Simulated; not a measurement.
**Cs on Al(110): change of the work function**

Wanted: Δφ(θ) for Cs/Al(110), starting from the longbridge site.

Calculated with an electronic-structure code; plane-wave DFT, PBEsol, built-in PAW, in the first sound run; inputs show where later runs differ.

## (1) Set-up

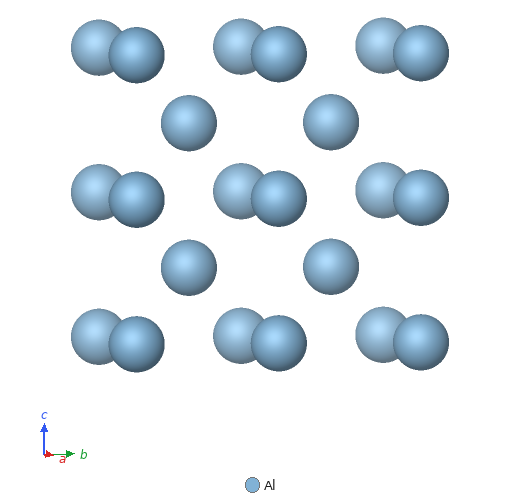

The cell as given, from the side, with the c axis up (aluminium light blue). 1×2×1 cells are drawn. Some periodic images of atoms are drawn too.

The cell holds 5 atoms: 5 Al. Its edges and angles: a = 4.050 Å, b = 2.864 Å, c = 23.728 Å, α = 90.0°, β = 90.0°, γ = 90.0°. Vacuum lies along c.

## (2) The clean slab

The bare slab comes first, as the zero from which every change is counted. The two lowest layers are held at bulk places and the upper ones relax. The dipole correction removes the false field that a one-sided slab makes across the periodic vacuum, so each face gets a flat vacuum level of its own.

Contents of input.yaml:

```yaml
crystal:
  lattice:
    - [4.05, 0.0, 0.0]
    - [0.0, 2.8637824638, 0.0]
    - [0.0, 0.0, 23.7275649276]
  atoms:
    - { symbol: Al, position: [0.0, 0.0, 0.3793056737] }
    - { symbol: Al, position: [0.5, 0.5, 0.4396528368] }
    - { symbol: Al, position: [0.0, 0.0, 0.5] }
    - { symbol: Al, position: [0.5, 0.5, 0.5603471632] }
    - { symbol: Al, position: [0.0, 0.0, 0.6206943263] }
kpoints:
  mp_grid: { grid: [8, 10, 1] }
hamiltonian:
  xc: pbesol
scf:
  occupations: { method: fermi_dirac, width: 0.1 }
  convergence: { dr2_threshold: 1.0e-08 }
efield:
  axis: 3
  dipole_correction: true
  ramp_position: 0.97
  ramp_width: 0.06
relax:
  f_tol: 0.02
  max_steps: 60
  constraints: [{ sites: [0, 1] }]
output:
  write_potential: true
  write_density: true
  volumetric_format: npy
```

On the command line:

```console
$ dft run input.yaml --threads 4 --pin off --max-ram 6144MiB --backend cpu --events-out ev --progress --plain --runs-dir out
```

Numbers of over 12 decimals in the logs are rounded to 6 here.

The log of the run:

```text
Engine: dft, aarch64-unknown-linux-gnu
Pseudopotentials: kind: paw
Pseudopotential: Al, paw, valence charge 3, recommended cutoff 420 eV (normal), Al.paw
Functional definition: PBEsol
  exchange = pbesol_x
  correlation = pbesol_c
Crystal: 5 atoms, lattice volume = 275.200 Å³
Basis set: ecut = 420 eV, 5383 PW (Γ), exchange–correlation on 60×40×320 points (8 copies of the dense FFT grid, shifted against one another)
Bands: 13, of which v1, the nominal top of the filled ones, is band 8 counted from 1 (7 counted from 0)
Symmetry: 4 space group operations
k-points: 30 of 80
Non-local potential: Al, projectors of the file, l = 0: 2, l = 1: 2, l = 2: 1
PAW form: soft (Blöchl's): semilocal exchange-correlation on the pseudo side does not see the compensation charge
PAW frozen core: Al, regenerated for the run's functional, and the local potential with it (the file was generated under x = pbe(κ = 0.804, μ = 0.219515), c = pbe(β = 0.066725))
PAW one-centre angular grid: Al, 110 points (default); XC on 64 Gauss nodes
Initial density: superposition of atomic densities (neutral atoms: chi_scale 0, normalization atom), corrected by the library's trained network
Initial wavefunctions: pseudopotential atomic-orbital guess
Functional: x = pbesol(κ = 0.804, μ = 0.123457), c = pbesol(β = 0.046)
SCF iter   1: F=—  HF=-2621.095279 eV  |F-HF|=—  |Δ(HF+E_count)|=         —  Δρ=1.07e-3  dr2=4.66e-3  ethr=1.77e-3  p=0.000 e·Å  D=8.51e-15 V/Å  ΔV_dip=-0.00 eV  dr2_dipole=1.65e-7  V_vac-E_F(+/−)=3.97/3.97 eV  ⟨swp⟩=8.8  Hψ=3222  notcnv=0
efield: sawtooth ramp at fractional position 0.9700 (set: `efield.ramp_position`, or a place that a band, a saddle search or an elastic batch's reference lends), width 0.0600; the density the first Hamiltonian is built on has a dipole p = 0.000 e·Å; the dipole correction subtracts the counter field D = 8.51e-15 V/Å, which shifts the + side's vacuum level by -0.00 eV against the − side's; the planar-averaged density in the ramp window peaks in size at 5.3e-6 e/Å³
preconditioner: auto → LDOS  [metal: Δε(μ)=0.030 eV  Ē_g=6.209 eV  σ=0.100 eV  W_gap=0.08  n_scr=22 (ndim 8)  ℏωp=8.7 eV  f_vac=0.557  D(μ)=2.55/eV (n_scr^D=8)  β→1.0]
SCF iter   2: F=—  HF=-2621.096662 eV  |F-HF|=—  |Δ(HF+E_count)|=   1.38e-3  Δρ=2.86e-4  dr2=3.88e-4  ethr=3.10e-5  p=-0.000 e·Å  D=-1.78e-5 V/Å  ΔV_dip=0.00 eV  dr2_dipole=2.08e-7  V_vac-E_F(+/−)=4.02/4.02 eV  ⟨swp⟩=2.6  Hψ=939  notcnv=0
SCF iter   3: F=—  HF=-2621.096784 eV  |F-HF|=—  |Δ(HF+E_count)|=   1.21e-4  Δρ=8.45e-5  dr2=3.05e-5  ethr=2.59e-6  p=0.000 e·Å  D=1.85e-6 V/Å  ΔV_dip=-0.00 eV  dr2_dipole=1.21e-9  V_vac-E_F(+/−)=4.03/4.03 eV  ⟨swp⟩=2.2  Hψ=643  notcnv=0
SCF iter   4: F=—  HF=-2621.096817 eV  |F-HF|=—  |Δ(HF+E_count)|=   3.32e-5  Δρ=1.83e-5  dr2=1.45e-6  ethr=2.03e-7  p=0.000 e·Å  D=6.06e-7 V/Å  ΔV_dip=-0.00 eV  dr2_dipole=1.07e-11  V_vac-E_F(+/−)=4.03/4.03 eV  ⟨swp⟩=2.3  Hψ=656  notcnv=0
SCF iter   5: F=—  HF=-2621.096826 eV  |F-HF|=—  |Δ(HF+E_count)|=   9.63e-6  Δρ=4.02e-6  dr2=6.81e-8  ethr=9.70e-9  p=0.000 e·Å  D=3.52e-7 V/Å  ΔV_dip=-0.00 eV  dr2_dipole=3.79e-12  V_vac-E_F(+/−)=4.04/4.04 eV  ⟨swp⟩=2.5  Hψ=631  notcnv=0
SCF iter   6: F=-2621.096827 eV  HF=-2621.096827 eV  |F-HF|=4.68e-9  |Δ(HF+E_count)|=   1.32e-7  Δρ=4.72e-7  dr2=2.40e-9  ethr=6.67e-11  p=-0.000 e·Å  D=-4.98e-8 V/Å  ΔV_dip=0.00 eV  dr2_dipole=7.98e-15  V_vac-E_F(+/−)=4.04/4.04 eV  ⟨swp⟩=10.1  Hψ=2662  notcnv=0
SCF 1 converged in 6 iterations: F = -2621.096827 eV  dr2 = 2.40e-9
  greatest PAW one-centre occupation: 0.485 electrons in one spin orbital (limit 2), on the Al atom at site 0 (counted from 0), in its partial waves of l = 0
relax step   1: F+E_penalty+E_count = -2621.09682652 eV  Δ(F+E_penalty+E_count) = +0.000e0 eV  max|allowed force component| = 3.038e-1 eV/Å  Δτ_max = 0.0000 Å  (6 SCF iters, accepted)
Initial density: handed on by an earlier stage of this run
Initial wavefunctions: those handed on with the density
iter 1 solved again at ethr=2.13e-4 eV; its pass at ethr=3.10e-3 eV (dr2=3.20e-2 eV) is discarded
SCF iter   1: F=—  HF=-2621.123248 eV  |F-HF|=—  |Δ(HF+E_count)|=         —  Δρ=1.72e-3  dr2=3.61e-2  ethr=2.13e-4  p=-0.000 e·Å  D=-5.10e-8 V/Å  ΔV_dip=0.00 eV  dr2_dipole=8.51e-4  V_vac-E_F(+/−)=4.08/4.08 eV  ⟨swp⟩=2.0  Hψ=2507  notcnv=0
efield: sawtooth ramp at fractional position 0.9700 (set: `efield.ramp_position`, or a place that a band, a saddle search or an elastic batch's reference lends), width 0.0600; the density the first Hamiltonian is built on has a dipole p = -0.000 e·Å; the dipole correction subtracts the counter field D = -5.10e-8 V/Å, which shifts the + side's vacuum level by +0.00 eV against the − side's; the planar-averaged density in the ramp window peaks in size at 6.0e-8 e/Å³
preconditioner: auto → LDOS  [metal: Δε(μ)=0.012 eV  Ē_g=6.302 eV  σ=0.100 eV  W_gap=0.03  n_scr=22 (ndim 8)  ℏωp=8.7 eV  f_vac=0.564  D(μ)=2.50/eV (n_scr^D=8)  β→1.0]
SCF iter   2: F=—  HF=-2621.118074 eV  |F-HF|=—  |Δ(HF+E_count)|=   5.17e-3  Δρ=7.83e-4  dr2=4.82e-3  ethr=2.13e-4  p=0.003 e·Å  D=1.81e-3 V/Å  ΔV_dip=-0.04 eV  dr2_dipole=1.44e-6  V_vac-E_F(+/−)=4.00/4.04 eV  ⟨swp⟩=2.8  Hψ=657  notcnv=0
SCF iter   3: F=—  HF=-2621.117441 eV  |F-HF|=—  |Δ(HF+E_count)|=   6.33e-4  Δρ=1.70e-4  dr2=3.51e-4  ethr=3.22e-5  p=-0.000 e·Å  D=-2.17e-4 V/Å  ΔV_dip=0.01 eV  dr2_dipole=2.21e-5  V_vac-E_F(+/−)=4.05/4.05 eV  ⟨swp⟩=2.5  Hψ=662  notcnv=0
SCF iter   4: F=—  HF=-2621.117419 eV  |F-HF|=—  |Δ(HF+E_count)|=   2.26e-5  Δρ=3.53e-5  dr2=1.31e-5  ethr=2.34e-6  p=-0.000 e·Å  D=-1.51e-4 V/Å  ΔV_dip=0.00 eV  dr2_dipole=4.02e-7  V_vac-E_F(+/−)=4.05/4.05 eV  ⟨swp⟩=2.4  Hψ=645  notcnv=0
SCF iter   5: F=—  HF=-2621.117476 eV  |F-HF|=—  |Δ(HF+E_count)|=   5.72e-5  Δρ=9.00e-6  dr2=4.29e-7  ethr=8.74e-8  p=-0.000 e·Å  D=-2.85e-4 V/Å  ΔV_dip=0.01 eV  dr2_dipole=2.99e-8  V_vac-E_F(+/−)=4.05/4.04 eV  ⟨swp⟩=2.3  Hψ=585  notcnv=0
SCF iter   6: F=—  HF=-2621.117484 eV  |F-HF|=—  |Δ(HF+E_count)|=   8.10e-6  Δρ=2.18e-6  dr2=3.14e-8  ethr=2.86e-9  p=-0.000 e·Å  D=-3.23e-4 V/Å  ΔV_dip=0.01 eV  dr2_dipole=2.54e-10  V_vac-E_F(+/−)=4.05/4.04 eV  ⟨swp⟩=2.5  Hψ=691  notcnv=0
SCF iter   7: F=-2621.117484 eV  HF=-2621.117484 eV  |F-HF|=6.26e-9  |Δ(HF+E_count)|=   5.94e-8  Δρ=4.04e-7  dr2=7.59e-10  ethr=6.67e-11  p=-0.001 e·Å  D=-3.33e-4 V/Å  ΔV_dip=0.01 eV  dr2_dipole=4.55e-11  V_vac-E_F(+/−)=4.05/4.04 eV  ⟨swp⟩=9.4  Hψ=2542  notcnv=0
SCF 2 converged in 7 iterations: F = -2621.117484 eV  dr2 = 7.59e-10
  greatest PAW one-centre occupation: 0.486 electrons in one spin orbital (limit 2), on the Al atom at site 0 (counted from 0), in its partial waves of l = 0
relax step   2: F+E_penalty+E_count = -2621.11748417 eV  Δ(F+E_penalty+E_count) = -2.066e-2 eV  max|allowed force component| = 7.873e-2 eV/Å  Δτ_max = 0.1600 Å  (7 SCF iters, accepted)
SCF iter   1: F=—  HF=-2621.118883 eV  |F-HF|=—  |Δ(HF+E_count)|=         —  Δρ=3.58e-4  dr2=2.28e-3  ethr=5.41e-5  p=-0.001 e·Å  D=-3.33e-4 V/Å  ΔV_dip=0.01 eV  dr2_dipole=5.16e-5  V_vac-E_F(+/−)=4.05/4.04 eV  ⟨swp⟩=2.0  Hψ=1260  notcnv=0
efield: sawtooth ramp at fractional position 0.9700 (set: `efield.ramp_position`, or a place that a band, a saddle search or an elastic batch's reference lends), width 0.0600; the density the first Hamiltonian is built on has a dipole p = -0.001 e·Å; the dipole correction subtracts the counter field D = -3.33e-4 V/Å, which shifts the + side's vacuum level by +0.01 eV against the − side's; the planar-averaged density in the ramp window peaks in size at 6.6e-8 e/Å³
preconditioner: auto → LDOS  [metal: Δε(μ)=0.052 eV  Ē_g=6.268 eV  σ=0.100 eV  W_gap=0.13  n_scr=22 (ndim 8)  ℏωp=8.7 eV  f_vac=0.562  D(μ)=2.45/eV (n_scr^D=8)  β→1.0]
SCF iter   2: F=—  HF=-2621.118488 eV  |F-HF|=—  |Δ(HF+E_count)|=   3.94e-4  Δρ=1.68e-4  dr2=2.11e-4  ethr=1.52e-5  p=-0.001 e·Å  D=-5.02e-4 V/Å  ΔV_dip=0.01 eV  dr2_dipole=2.15e-6  V_vac-E_F(+/−)=4.06/4.04 eV  ⟨swp⟩=2.3  Hψ=809  notcnv=0
SCF iter   3: F=—  HF=-2621.118493 eV  |F-HF|=—  |Δ(HF+E_count)|=   4.56e-6  Δρ=3.81e-5  dr2=2.11e-5  ethr=1.41e-6  p=-0.000 e·Å  D=-2.01e-4 V/Å  ΔV_dip=0.00 eV  dr2_dipole=2.18e-6  V_vac-E_F(+/−)=4.05/4.04 eV  ⟨swp⟩=2.2  Hψ=629  notcnv=0
SCF iter   4: F=—  HF=-2621.118559 eV  |F-HF|=—  |Δ(HF+E_count)|=   6.58e-5  Δρ=8.75e-6  dr2=1.08e-6  ethr=1.40e-7  p=-0.000 e·Å  D=-2.44e-4 V/Å  ΔV_dip=0.01 eV  dr2_dipole=3.40e-9  V_vac-E_F(+/−)=4.05/4.04 eV  ⟨swp⟩=2.1  Hψ=600  notcnv=0
SCF iter   5: F=—  HF=-2621.118566 eV  |F-HF|=—  |Δ(HF+E_count)|=   6.96e-6  Δρ=2.09e-6  dr2=2.09e-8  ethr=7.23e-9  p=-0.000 e·Å  D=-2.09e-4 V/Å  ΔV_dip=0.00 eV  dr2_dipole=5.82e-10  V_vac-E_F(+/−)=4.05/4.04 eV  ⟨swp⟩=2.5  Hψ=622  notcnv=0
SCF iter   6: F=-2621.118566 eV  HF=-2621.118566 eV  |F-HF|=3.81e-9  |Δ(HF+E_count)|=   4.26e-8  Δρ=3.85e-7  dr2=1.40e-9  ethr=6.67e-11  p=-0.000 e·Å  D=-1.96e-4 V/Å  ΔV_dip=0.00 eV  dr2_dipole=2.25e-11  V_vac-E_F(+/−)=4.05/4.04 eV  ⟨swp⟩=9.3  Hψ=2542  notcnv=0
SCF 3 converged in 6 iterations: F = -2621.118566 eV  dr2 = 1.40e-9
relax step   3: F+E_penalty+E_count = -2621.11856587 eV  Δ(F+E_penalty+E_count) = -1.082e-3 eV  max|allowed force component| = 6.233e-3 eV/Å  Δτ_max = 0.0209 Å  (6 SCF iters, accepted)
NSCF: frozen V_eff on 30 k-points
the band table was solved once a step of the walk had ended and its energy, with any forces and stress, was formed, with the checks that follow a solve (3789 applications of the Hamiltonian). They found nothing against the state; the energy, forces and stress were not computed again (output.eigenvalues in the input reference)
WARN: The output density's exchange-correlation potential varies sharply where the density is thin. Do not read a vacuum level from v_tot or v_xc, or from such a field of the output density. On a cell that repeats whose density bears no net charge and no dipole along the vacuum's axis use v_es (v_loc + v_h of the components); under efield.dipole_correction with no amplitude use v_es + v_field, which holds any externa [...]
SCF converged after 6 iterations
Free energy (F): -2621.118566 eV
Harris-Foulkes:  -2621.118566 eV  (|F-HF|=3.81e-9)
Internal energy: -2621.040218 eV  (E = F + TS)
E sigma→0 (E₀):  -2621.079392 eV
Entropy (-TS):   -0.078348 eV (-15.670 meV/atom)
Fermi energy:    -0.380855 eV
Dipole field:    D = -0.000202 V/Å  (p = -0.000307 e·Å, saw-weighted, corrected)
Work function:   Φ+ = 4.0489 eV   Φ− = 4.0441 eV
Levels:          The Fermi level and band energies are counted from a zero that moves with the ramp; work functions are not
--- Per-component energies (eV) ---
  E_band       = -68.117784
  E_kinetic    = 107.738541
  E_local      = -3342.393329  (includes V_loc(G=0)·N_el)
  E_nonlocal   = 52.745161
  E_hartree    = 1636.025750
  E_xc         = -192.864647
  E_vxc        = -140.325727  (∫ρ·V_xc dr)
  E_paw        = -2273.353635  (= ΣΔE_a)
  E_vpaw       = -17.933170  (= ΣTr[D̂ρ^β])
  E_aug_tail   = -0.000012  (compensation charges beyond the density's cutoff)
  E_efield     = 0.000000  (sawtooth field / dipole correction)
  E_vefield    = -0.000130  (∫n·V_field dr)
  E_ewald      = 1390.966259
  E_core_change = 0.095695  (= ΣΔE_core)
  E_smearing   = -0.078348  (= −TS)
  E_closure    = 0.000000  (closes the sum)
  Σ components = -2621.118566   (vs F -2621.118566, Δ=0.00e0)
--- Forces (eV/Å), atoms counted from 1 ---
  atom   1  Al     0.00000000     0.00000000     0.21658080
  atom   2  Al     0.00000000     0.00000000    -0.22256406
  atom   3  Al     0.00000000     0.00000000     0.00623324
  atom   4  Al     0.00000000     0.00000000     0.00092296
  atom   5  Al     0.00000000     0.00000000    -0.00116837
  max |Σ_I F_I| component: 4.57e-6 eV/Å
--- Band table (eV; the first three rows and the last of 30) ---
  k-point 0: bands = [... 4 lower, -2.9298, -1.5369, -1.2906, -1.1041, 0.2662, 1.3333, 1.7402, 3.0190, ... 1 higher]
  k-point 1: bands = [... 4 lower, -2.7651, -1.3679, -1.1260, -0.9457, 0.4309, 1.4983, 1.8809, 2.7886, ... 1 higher]
  k-point 2: bands = [... 4 lower, -2.2708, -0.9559, -0.6322, -0.5594, 0.3635, 0.8535, 1.6864, 1.9927, ... 1 higher]
  k-point 29: bands = [... 4 lower, -3.1214, -3.0910, -2.9076, -1.7903, -1.1245, -0.0278, 0.2767, 0.4500, ... 1 higher]
--- Relaxed structure (3 steps of the walk, 3 accepted, 0 SCFs on fresh bases) ---
  F+E_penalty+E_count = -2621.11856587 eV   max|allowed force component| = 6.233e-3 eV/Å
  atoms:
    - { symbol: Al, position: [0.0, 0.0, 0.3793056737] }
    - { symbol: Al, position: [0.5, 0.5, 0.4396528368] }
    - { symbol: Al, position: [0.0, 0.0, 0.497812] }
    - { symbol: Al, position: [0.5, 0.5, 0.559660] }
    - { symbol: Al, position: [0.0, 0.0, 0.614538] }
```

Run time: 7.3 s. Hardware: 4 threads of Arm Neoverse V1, shared host; peak memory 0.49 GiB; 28 s of CPU time.

The steps of the relaxation:

```
step  energy less that of the first step (eV)  largest force component (eV/Å)
   1                                   0.0000                          0.3038
   2                                  -0.0207                          0.0787
   3                                  -0.0217                          0.0062
```

Forces are held to the 4 operations that the run works with; a distortion that breaks them can't arise in this run.

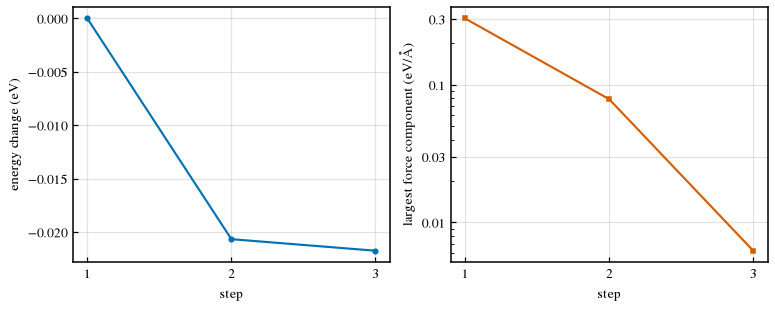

Energy and largest force along the relaxation.

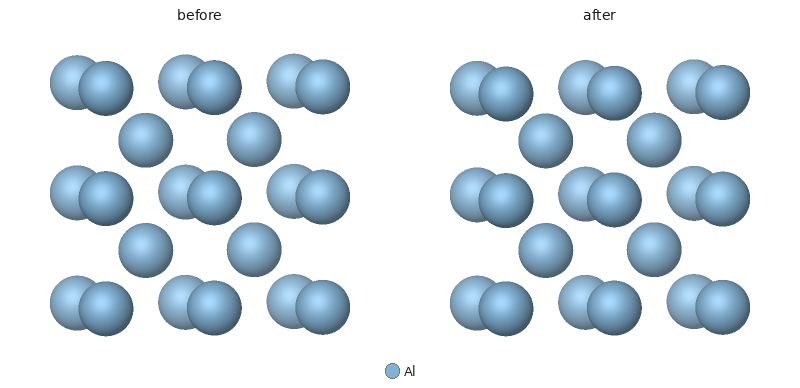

The structure before and after the relaxation, drawn at the same scale.

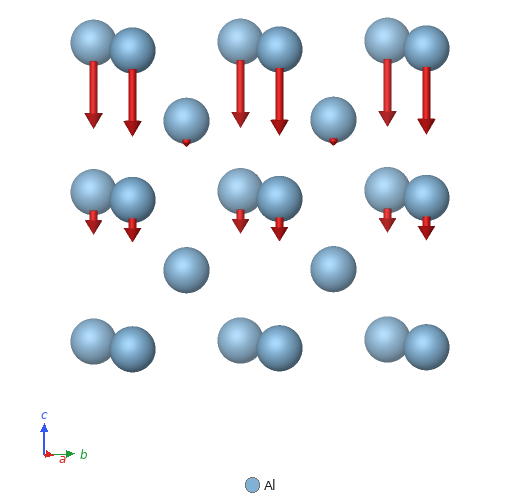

Displacements in the relaxation, exaggerated; the longest in the cell stands for 0.15 Å. 1×2×1 cells are drawn. Some periodic images of atoms are drawn too.

The atoms that moved most (Å):

```
atom     dx     dy      dz  length
 Al5  0.000  0.000  -0.146   0.146
 Al3  0.000  0.000  -0.052   0.052
 Al4  0.000  0.000  -0.016   0.016
```

Final coordinates:

```cif
data_structure
_symmetry_space_group_name_H-M 'P 1'
_symmetry_Int_Tables_number 1
_cell_length_a 4.0500
_cell_length_b 2.8638
_cell_length_c 23.7276
_cell_angle_alpha 90.000
_cell_angle_beta 90.000
_cell_angle_gamma 90.000
_cell_volume 275.20
loop_
_atom_site_label
_atom_site_type_symbol
_atom_site_fract_x
_atom_site_fract_y
_atom_site_fract_z
_atom_site_occupancy
Al1 Al 0.00000 0.00000 0.37931 1
Al2 Al 0.50000 0.50000 0.43965 1
Al3 Al 0.00000 0.00000 0.49781 1
Al4 Al 0.50000 0.50000 0.55966 1
Al5 Al 0.00000 0.00000 0.61454 1
```

Numbers from this step:

```yaml
energy_at_zero_smearing: -2621.0794 eV
work_function_upper_face: 4.049 eV
dipole_along_the_normal: -3.07e-4 e·Å
```

Running mean over 1.432 Å of the planar mean; the ramp of the sawtooth is left out. Electron's electrostatic potential energy less the Fermi level against z:

```
z (Å)  electron's electrostatic potential energy less the Fermi level (eV)
    3                                                                 4.04
    4                                                                 4.04
    5                                                                 4.04
    6                                                                 4.01
    7                                                                 3.64
    8                                                                0.703
    9                                                                -3.65
   10                                                                -4.68
   11                                                                -4.91
   12                                                                -4.69
   13                                                                -4.74
   14                                                                -5.06
   15                                                                -2.17
   16                                                                 2.49
   17                                                                 3.90
   18                                                                 4.04
   19                                                                 4.05
   20                                                                 4.05
```

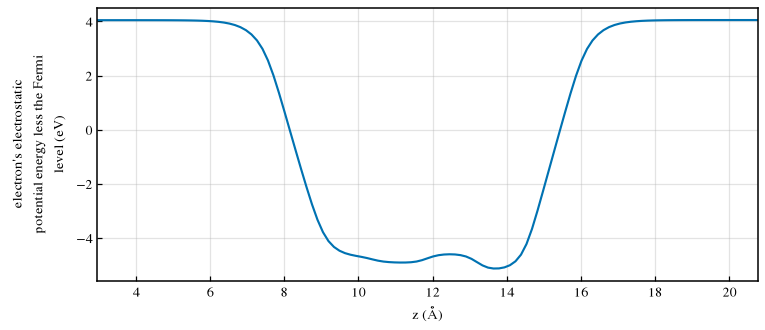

Electron's electrostatic potential energy less the Fermi level, plotted against z.

The relaxation took 3 steps and lowered the energy by 0.022 eV; the largest force on the free atoms ends at 0.0062 eV/Å.

The work function of the upper face is 4.05 eV.

[end of part 1 of 6]

[Logs are printed without paths, hosts, clocks, repeated set-up lines and the standing remarks that a program may print on its own settings, such as how far it seeks lower states.]

[Hosts, paths, dates, database ids (printed as entryN), source tags and the programs' standing remarks are cut or masked in the printed files.]

[Maps of the electrostatic potential energy from the program leave out the sawtooth potential of an applied field or a dipole correction, so their vacuum need not be flat; planar profiles and work functions include it.]
